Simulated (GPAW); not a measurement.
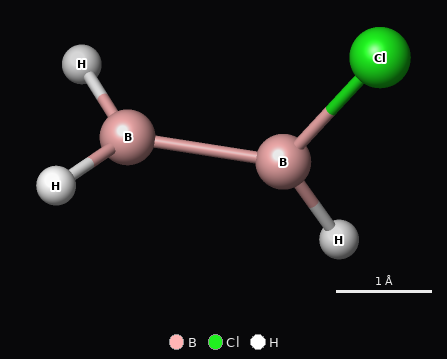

Fig. 1: The input geometry (ball-and-stick view, seen at a tilt).

Excited-state calculation of B2H3Cl

B2H3Cl, SMILES BBCl, computed with TDDFT (revPBE)/real-space grid, scalar-relativistic datasets (GPAW 26.7.0).

The geometry was optimised with revPBE/fd.

The program's output:
```
___ ___ ___ _ _ _
 |   |   |_  | | | |
 | | | | | . | | | |
 |__ |  _|___|_____|  26.7.0
 |___|_|

units:  Angstrom and eV
cores:  1
OpenMP: False

Versions:
  Python: 3.12.14
  ASE:    3.29.0
  Numpy:  2.5.5
  Scipy:  1.18.1
  Libxc:  7.0.0

        _gpaw.cpython-312-aarch64-linux-gnu.so

Input parameters:
  convergence: {bands: 12,
                eigenstates: 1e-06}
  h: 0.22
  maxiter: 150
  mode: fd
  nbands: 17
  poissonsolver: {name: fast}
  symmetry: off
  xc: revPBE

System changes: positions, numbers, cell, pbc, initial_charges, initial_magmoms

Initialize ...

species:
  B:
    name:    Boron
    Z:       5.0
    valence: 3
    core:    2
    charge:  0.0  # [|e|]
    file:    B.revPBE.gz
    compensation charges:
      type: gauss
      rc: 0.20  # [Å]
      lmax: 2
    cutoffs:
      filter: 1.14  # [Å]
      core: 1.38  # [Å]
    projectors
    | kind |    occ | energy [eV] | rcut [Å] |
    |------|--------|-------------|----------|
    |   2s |  2.000 |      -9.465 |    0.635 |
    |   2p |  1.000 |      -3.568 |    0.635 |
    |    s |        |      17.746 |    0.635 |
    |    p |        |      23.644 |    0.635 |
    |    d |        |       0.000 |    0.635 |

    Using partial waves for B as LCAO basis

  Cl:
    name:    Chlorine
    Z:       17.0
    valence: 7
    core:    10
    charge:  0.0  # [|e|]
    file:    Cl.revPBE.gz
    compensation charges:
      type: gauss
      rc: 0.25  # [Å]
      lmax: 2
    cutoffs:
      filter: 1.40  # [Å]
      core: 1.49  # [Å]
    projectors
    | kind |    occ | energy [eV] | rcut [Å] |
    |------|--------|-------------|----------|
    |   3s |  2.000 |     -20.668 |    0.794 |
    |   3p |  5.000 |      -8.559 |    0.794 |
    |    s |        |       6.544 |    0.794 |
    |    p |        |      18.652 |    0.794 |
    |    d |        |       0.000 |    0.794 |

    Using partial waves for Cl as LCAO basis

  H:
    name:    Hydrogen
    Z:       1.0
    valence: 1
    core:    0
    charge:  0.0  # [|e|]
    file:    H.revPBE.gz
    compensation charges:
      type: gauss
      rc: 0.15  # [Å]
      lmax: 2
    cutoffs:
      filter: 0.85  # [Å]
      core: 0.53  # [Å]
    projectors
    | kind |    occ | energy [eV] | rcut [Å] |
    |------|--------|-------------|----------|
    |   1s |  1.000 |      -6.547 |    0.476 |
    |    s |        |      20.664 |    0.476 |
    |    p |        |       0.000 |    0.476 |

    Using partial waves for H as LCAO basis

Reference energy: -13937.069326  # eV

Spin-paired calculation

Convergence criteria:
 Maximum [total energy] change in last 3 cyles: 0.0005 eV / valence electron
 Maximum integral of absolute [dens]ity change: 0.0001 electrons / valence electron
 Maximum integral of absolute [eigenst]ate change: 1e-06 eV^2 / valence electron
 Maximum number of scf [iter]ations: 150
 (Square brackets indicate name in SCF output, whereas a 'c' in
 the SCF output indicates the quantity has converged.)

Symmetries present (total): 1

  ( 1  0  0)
  ( 0  1  0)
  ( 0  0  1)

1 k-point (Gamma)
1 k-point in the irreducible part of the Brillouin zone
       k-points in crystal coordinates                weights
   0:     0.00000000    0.00000000    0.00000000          1/1

Wave functions: Uniform real-space grid
  Kinetic energy operator: 6*3+1=19 point O(h^6) finite-difference Laplacian
  ScaLapack parameters: grid=1x1, blocksize=None
  Wavefunction extrapolation:
    Improved wavefunction reuse through dual PAW basis

Occupation numbers: # Zero width

Eigensolver
   Davidson(niter=2)

Densities:
  Coarse grid: 52*48*56 grid
  Fine grid: 104*96*112 grid
  Total Charge: 0.000000

Density mixing:
  Method: separate
  Backend: msr1
  Linear mixing parameter: 0.05
  old densities: 10
  Width of damping distribution: 1.1
  Damping of long wavelength oscillations: 1  # (no daming)

Hamiltonian:
  XC and Coulomb potentials evaluated on a 104*96*112 grid
  Using the revPBE Exchange-Correlation functional
  Interpolation: tri-quintic (5. degree polynomial)
  Poisson solver: FastPoissonSolver using
    Stencil: 6*3+1=19 point O(h^6) finite-difference Laplacian
    FFT axes: []
    FST axes: [np.int64(1), np.int64(0), np.int64(2)]

XC parameters: revPBE with 2 nearest neighbor stencil

Memory estimate:
  Process memory now: 221.29 MiB
  Calculator: 106.51 MiB
    Density: 49.26 MiB
      Arrays: 26.87 MiB
      Localized functions: 2.27 MiB
      Mixer: 20.12 MiB
    Hamiltonian: 17.75 MiB
      Arrays: 17.58 MiB
      XC: 0.00 MiB
      Poisson: 0.00 MiB
      vbar: 0.18 MiB
    Wavefunctions: 39.50 MiB
      Arrays psit_nG: 17.10 MiB
      Eigensolver: 22.15 MiB
      Projections: 0.01 MiB
      Projectors: 0.24 MiB

Total number of cores used: 1

Number of atoms: 6
Number of atomic orbitals: 15
Number of bands in calculation: 17
Number of valence electrons: 16
Bands to converge: 12

... initialized

Initializing position-dependent things.

Density initialized from atomic densities
Creating initial wave functions:
  15 bands from LCAO basis set
  2 bands from random numbers

        .---------------------------.
       /|                           |
      / |                           |
     /  |                           |
    /   |                           |
   /    |                           |
  /     |                           |
 *      |                           |
 |      |                           |
 |      |                           |
 |      |       Cl    H             |
 |      |          B                |
 |      |                           |
 |      |       HB                  |
 |      |        H                  |
 |      |                           |
 |      .---------------------------.
 |     /                           /
 |    /                           /
 |   /                           /
 |  /                           /
 | /                           /
 |/                           /
 *---------------------------*

Atomic positions and initial magnetic moments

Positions:
   0 B      5.219492    5.312722    5.225002    ( 0.0000,  0.0000,  0.0000)
   1 B      5.896972    5.347644    6.739899    ( 0.0000,  0.0000,  0.0000)
   2 Cl     4.929729    4.713717    8.080884    ( 0.0000,  0.0000,  0.0000)
   3 H      5.334147    4.397667    4.448620    ( 0.0000,  0.0000,  0.0000)
   4 H      4.539320    6.247433    4.875129    ( 0.0000,  0.0000,  0.0000)
   5 H      6.959928    5.818836    7.044314    ( 0.0000,  0.0000,  0.0000)

Unit cell:
           periodic     x           y           z      points  spacing
  1. axis:    no    11.405230    0.000000    0.000000    52     0.2193
  2. axis:    no     0.000000   10.648161    0.000000    48     0.2218
  3. axis:    no     0.000000    0.000000   12.628388    56     0.2255

  Lengths:  11.405230  10.648161  12.628388
  Angles:   90.000000  90.000000  90.000000

Effective grid spacing dv^(1/3) = 0.2222

iter:   1 00:00:01   -26.236029   +1.51
iter:   2 00:00:02   -26.090441   +1.10  -0.69
iter:   3 00:00:02   -24.781627   +1.70  -0.71
iter:   4 00:00:03   -24.225694   +0.93  -1.03
iter:   5 00:00:04   -24.225011   +0.58  -1.50
iter:   6 00:00:04   -24.222688c  +0.36  -1.95
iter:   7 00:00:05   -24.224069c  +0.04  -2.27
iter:   8 00:00:06   -24.224194c  -0.13  -2.78
iter:   9 00:00:06   -24.224221c  -0.26  -3.07
iter:  10 00:00:07   -24.224235c  -0.57  -3.38
iter:  11 00:00:08   -24.224239c  -0.71  -3.55
iter:  12 00:00:08   -24.224243c  -0.87  -4.07c
iter:  13 00:00:09   -24.224244c  -1.01  -4.02c
iter:  14 00:00:10   -24.224244c  -1.14  -4.23c
iter:  15 00:00:10   -24.224245c  -1.30  -4.56c
iter:  16 00:00:11   -24.224245c  -1.45  -4.78c
iter:  17 00:00:12   -24.224245c  -1.56  -5.31c
iter:  18 00:00:12   -24.224245c  -1.69  -5.23c
iter:  19 00:00:13   -24.224245c  -1.78  -5.27c
iter:  20 00:00:14   -24.224245c  -1.93  -5.66c
iter:  21 00:00:15   -24.224245c  -2.06  -6.06c
iter:  22 00:00:15   -24.224245c  -2.20  -6.45c
iter:  23 00:00:16   -24.224245c  -2.27  -6.37c
iter:  24 00:00:17   -24.224245c  -2.45  -6.33c
iter:  25 00:00:17   -24.224245c  -2.54  -6.91c
iter:  26 00:00:18   -24.224245c  -2.66  -6.78c
iter:  27 00:00:19   -24.224245c  -2.73  -6.76c
iter:  28 00:00:19   -24.224245c  -2.87  -6.76c
iter:  29 00:00:20   -24.224245c  -2.97  -6.68c
iter:  30 00:00:21   -24.224245c  -3.09  -6.92c
iter:  31 00:00:21   -24.224245c  -3.16  -6.90c
iter:  32 00:00:22   -24.224245c  -3.28  -7.45c
iter:  33 00:00:23   -24.224245c  -3.38  -7.91c
iter:  34 00:00:23   -24.224245c  -3.45  -8.34c
iter:  35 00:00:24   -24.224245c  -3.61  -8.17c
iter:  36 00:00:25   -24.224245c  -3.70  -8.55c
iter:  37 00:00:25   -24.224245c  -3.78  -8.89c
iter:  38 00:00:26   -24.224245c  -3.84  -8.78c
iter:  39 00:00:27   -24.224245c  -3.97  -9.06c
iter:  40 00:00:27   -24.224245c  -4.03  -9.41c
iter:  41 00:00:28   -24.224245c  -4.18  -9.73c
iter:  42 00:00:29   -24.224245c  -4.24  -9.57c
iter:  43 00:00:29   -24.224245c  -4.40  -9.84c
iter:  44 00:00:30   -24.224245c  -4.44  -9.90c
iter:  45 00:00:31   -24.224245c  -4.57  -10.68c
iter:  46 00:00:31   -24.224245c  -4.63  -10.60c
iter:  47 00:00:32   -24.224245c  -4.72  -10.52c
iter:  48 00:00:33   -24.224245c  -4.86  -10.44c
iter:  49 00:00:33   -24.224245c  -4.92  -10.36c
iter:  50 00:00:34   -24.224245c  -5.02  -10.28c
iter:  51 00:00:35   -24.224245c  -5.14  -10.20c
iter:  52 00:00:35   -24.224245c  -5.22  -10.12c
iter:  53 00:00:36   -24.224245c  -5.31  -10.04c
iter:  54 00:00:37   -24.224245c  -5.39  -9.97c
iter:  55 00:00:37   -24.224245c  -5.50  -9.89c
iter:  56 00:00:38   -24.224245c  -5.57  -9.72c
iter:  57 00:00:39   -24.224245c  -5.64  -9.73c
iter:  58 00:00:39   -24.224245c  -5.79  -9.72c
iter:  59 00:00:40   -24.224245c  -5.91  -9.80c
iter:  60 00:00:41   -24.224245c  -5.98  -9.73c
iter:  61 00:00:41   -24.224245c  -6.11c -9.71c

Converged after 61 iterations.

Dipole moment: (0.074766, 0.049578, -0.133118) |e|*Ang

Energy contributions relative to reference atoms: (reference = -13937.069326)

Kinetic:        +23.720576
Potential:      -26.141641
External:        +0.000000
XC:             -22.133206
Entropy (-ST):   +0.000000
Local:           +0.330026
SIC:             +0.000000
--------------------------
Free energy:    -24.224245
Extrapolated:   -24.224245

 Band  Eigenvalues  Occupancy
    0    -21.09731    2.00000
    1    -13.43990    2.00000
    2    -11.61694    2.00000
    3     -9.79290    2.00000
    4     -9.04004    2.00000
    5     -8.70902    2.00000
    6     -8.31185    2.00000
    7     -6.80514    2.00000
    8     -3.07147    0.00000
    9     -2.55544    0.00000
   10     -0.00983    0.00000
   11      0.50676    0.00000
   12      0.56838    0.00000
   13      0.79756    0.00000
   14      1.21473    0.00000
   15      1.37081    0.00000
   16      1.58126    0.00000

Fermi level: -4.93830

Gap: 3.734 eV
Transition (v -> c):
  (s=0, k=0, n=7, [0.00, 0.00, 0.00]) -> (s=0, k=0, n=8, [0.00, 0.00, 0.00])
No difference between direct/indirect transitions
  1    4.029 eV  f = 0.0096
  2    4.474 eV  f = 0.0051
  3    5.344 eV  f = 0.0003
  4    5.781 eV  f = 0.0005
```

File lr.txt:
```
Kohn-Sham single transitions

KSS 16 transitions (restrict={'jend': 11, 'istart': 4})
KSS TRK sum 1.077 (0.832371,0.853365,1.54526)
KSS polarisabilities(l=0-3) 1.077, 18.9314, 405.872, 10812.2

Linear response TDDFT calculation

RPA 16 transitions
RPA kss[0]= # <KSSingle> 4->8 0(0) eji=5.96858[eV] (0.0172319,-0.0296893,0.00864921)
RPA estimated time left 2s
RPA kss[1]= # <KSSingle> 4->9 0(0) eji=6.4846[eV] (0.437247,0.17862,0.0833407)
RPA estimated time left 2s
RPA kss[2]= # <KSSingle> 4->10 0(0) eji=9.03021[eV] (0.223453,-0.473265,-0.0870732)
RPA estimated time left 2s
RPA kss[3]= # <KSSingle> 4->11 0(0) eji=9.5468[eV] (0.0790578,-0.170589,-0.0881612)
RPA estimated time left 2s
RPA kss[4]= # <KSSingle> 5->8 0(0) eji=5.63755[eV] (-0.0243274,-0.019851,-0.00605475)
RPA estimated time left 1s
RPA kss[5]= # <KSSingle> 5->9 0(0) eji=6.15357[eV] (0.168508,-0.187644,-0.0824593)
RPA estimated time left 1s
RPA kss[6]= # <KSSingle> 5->10 0(0) eji=8.69919[eV] (-0.0587855,-0.106666,-0.0381756)
RPA estimated time left 1s
RPA kss[7]= # <KSSingle> 5->11 0(0) eji=9.21577[eV] (-0.0897888,-0.118984,0.350798)
RPA estimated time left 1s
RPA kss[8]= # <KSSingle> 6->8 0(0) eji=5.24039[eV] (0.0141251,-0.0249066,0.000807107)
RPA estimated time left 1s
RPA kss[9]= # <KSSingle> 6->9 0(0) eji=5.75641[eV] (0.119266,0.206554,-0.745002)
RPA estimated time left 1s
RPA kss[10]= # <KSSingle> 6->10 0(0) eji=8.30202[eV] (0.0229871,-0.0347925,0.0257658)
RPA estimated time left 1s
RPA kss[11]= # <KSSingle> 6->11 0(0) eji=8.81861[eV] (-0.0152314,0.0794636,-0.00646211)
RPA estimated time left 0s
RPA kss[12]= # <KSSingle> 7->8 0(0) eji=3.73367[eV] (0.119273,0.0782017,-0.137096)
RPA estimated time left 0s
RPA kss[13]= # <KSSingle> 7->9 0(0) eji=4.2497[eV] (-0.0544587,0.0997498,0.000856816)
RPA estimated time left 0s
RPA kss[14]= # <KSSingle> 7->10 0(0) eji=6.79531[eV] (-0.0618234,0.0181109,-0.177633)
RPA estimated time left 0s
RPA kss[15]= # <KSSingle> 7->11 0(0) eji=7.31189[eV] (-0.303017,-0.111682,-0.113226)
XC 16 transitions
XC kss[0]
XC estimated time left 8s
XC kss[1]
XC estimated time left 7s
XC kss[2]
XC estimated time left 7s
XC kss[3]
XC estimated time left 6s
XC kss[4]
XC estimated time left 6s
XC kss[5]
XC estimated time left 5s
XC kss[6]
XC estimated time left 5s
XC kss[7]
XC estimated time left 4s
XC kss[8]
XC estimated time left 4s
XC kss[9]
XC estimated time left 3s
XC kss[10]
XC estimated time left 2s
XC kss[11]
XC estimated time left 2s
XC kss[12]
XC estimated time left 1s
XC kss[13]
XC estimated time left 1s
XC kss[14]
XC estimated time left 0s
XC kss[15]
# diagonalize: 16 transitions original
# diagonalize: 16 transitions now
LrTDDFT digonalized:
  <LrTDDFTExcitation> om=4.02916[eV] |me|=0.119716 (-0.68,-0.42,0.60)
  <LrTDDFTExcitation> om=4.47386[eV] |me|=0.0872653 (0.48,-0.88,-0.07)
  <LrTDDFTExcitation> om=5.34434[eV] |me|=0.0224057 (0.54,-0.84,-0.06)
  <LrTDDFTExcitation> om=5.7806[eV] |me|=0.0270117 (0.77,0.54,0.35)
  <LrTDDFTExcitation> om=6.10998[eV] |me|=0.0211002 (0.31,-0.90,0.31)
  <LrTDDFTExcitation> om=6.57214[eV] |me|=0.263734 (0.42,-0.89,0.18)
  <LrTDDFTExcitation> om=6.76828[eV] |me|=0.740852 (-0.01,0.15,-0.99)
  <LrTDDFTExcitation> om=6.83945[eV] |me|=0.0425287 (1.00,0.04,0.06)
  <LrTDDFTExcitation> om=7.39085[eV] |me|=0.365579 (-0.85,-0.29,-0.44)
  <LrTDDFTExcitation> om=8.00431[eV] |me|=0.527842 (-0.88,-0.36,0.30)
  <LrTDDFTExcitation> om=8.32548[eV] |me|=0.0634557 (0.06,-0.72,0.69)
  <LrTDDFTExcitation> om=8.77473[eV] |me|=0.1521 (-0.53,-0.67,-0.52)
  <LrTDDFTExcitation> om=8.84269[eV] |me|=0.0613615 (-0.04,-1.00,-0.04)
  <LrTDDFTExcitation> om=9.09415[eV] |me|=0.522883 (-0.42,0.89,0.17)
  <LrTDDFTExcitation> om=9.30725[eV] |me|=0.44063 (-0.29,-0.38,0.88)
  <LrTDDFTExcitation> om=9.5804[eV] |me|=0.246773 (0.41,-0.80,-0.44)
Timing:          incl.     excl.
---------------------------------------
diagonalize:     0.001     0.000   0.0% |
 build:          0.000     0.000   0.0% |
 clean:          0.000     0.000   0.0% |
 omega:          0.001     0.001   0.0% |
Other:          11.049    11.049 100.0% |---------------------------------------|
---------------------------------------
Total:                    11.050 100.0%

Memory usage: 400.50 MiB
```

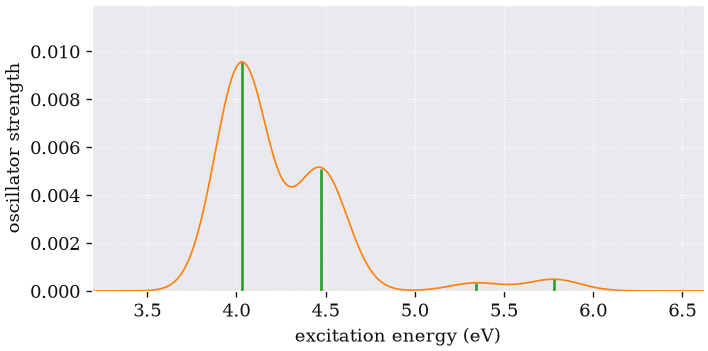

Fig. 2: Computed excitations as sticks (degenerate states added up, dark ones marked on the axis), with a Gaussian envelope of 0.35 eV full width at half maximum, scaled to the tallest. Of the 4 states the lowest lies at 4.03 eV (f = 0.010); the strongest line is at 4.03 eV, or 308 nm (f = 0.010).

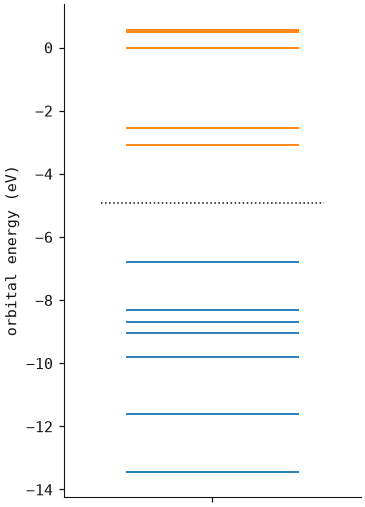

Fig. 3: Orbital energies near the frontier; the dotted line parts filled from empty levels, and levels within 0.02 eV of each other stand side by side. Highest filled −6.81 eV, lowest empty −3.07 eV, 3.74 eV apart.

This output came from the following input.

The input (gs_lr.py):
```python
from ase.io import read
from ase.units import Hartree
from gpaw import GPAW
from gpaw.lrtddft import LrTDDFT

# Atomic positions
mol = read("relaxed.xyz")

# DFT calculator
dft = GPAW(mode="fd",
           legacy_gpaw=True,
           h=0.22,
           nbands=17,
           poissonsolver={"name": "fast"},
           maxiter=150,
           convergence={"bands": 12, "eigenstates": 1e-06},
           xc="revPBE",
           symmetry="off",
           txt="-")
mol.calc = dft
mol.get_potential_energy()

# Linear-response TDDFT
lr = LrTDDFT(dft, restrict={"jend": 11, "istart": 4}, txt="lr.txt")
lr.diagonalize()
energies = [x.get_energy() * Hartree for x in lr][:4]
strengths = [x.get_oscillator_strength()[0] for x in lr][:4]
for n, (e, f) in enumerate(zip(energies, strengths), 1):
    print(f'{n:3d} {e:8.3f} eV  f = {f:.4f}')
```

File relaxed.xyz:
```
6
Lattice="11.40523 0.0 0.0 0.0 10.648161 0.0 0.0 0.0 12.628388000000001" Properties=species:S:1:pos:R:3:forces:R:3 energy=-24.492607022347695 pbc="F F F"
B        5.21949240       5.31272164       5.22500185       0.01315878       0.02079899       0.01969751
B        5.89697222       5.34764372       6.73989916      -0.00725610       0.02421066       0.01661968
Cl       4.92972925       4.71371750       8.08088370       0.02051495      -0.02559702      -0.00389455
H        5.33414729       4.39766718       4.44862027       0.01875431      -0.00323042       0.01055206
H        4.53932009       6.24743260       4.87512881       0.02927285       0.02611626       0.00021437
H        6.95992773       5.81883584       7.04431368       0.01338693       0.01184330       0.03580791
```

Launched with:
```bash
OMP_NUM_THREADS=1 python gs_lr.py
```

Key numbers:

```json
{"quantity": "outcome", "value": "converged"}
{"quantity": "energy relative to the program's reference atoms", "value": "−24.2242 eV"}
{"quantity": "HOMO", "value": "−6.81 eV"}
{"quantity": "LUMO", "value": "−3.07 eV"}
{"quantity": "dipole moment", "value": "0.77 D"}
{"quantity": "lowest excitation", "value": "4.03 eV"}
{"quantity": "hardware", "value": "1 thread of Arm Neoverse V1, 24 GiB of memory available, shared host"}
{"quantity": "wall time", "value": "53 s"}
{"quantity": "peak memory", "value": "0.39 GiB"}
```

On so coarse a grid the energy depends on the position of the molecule, which gives spurious forces.
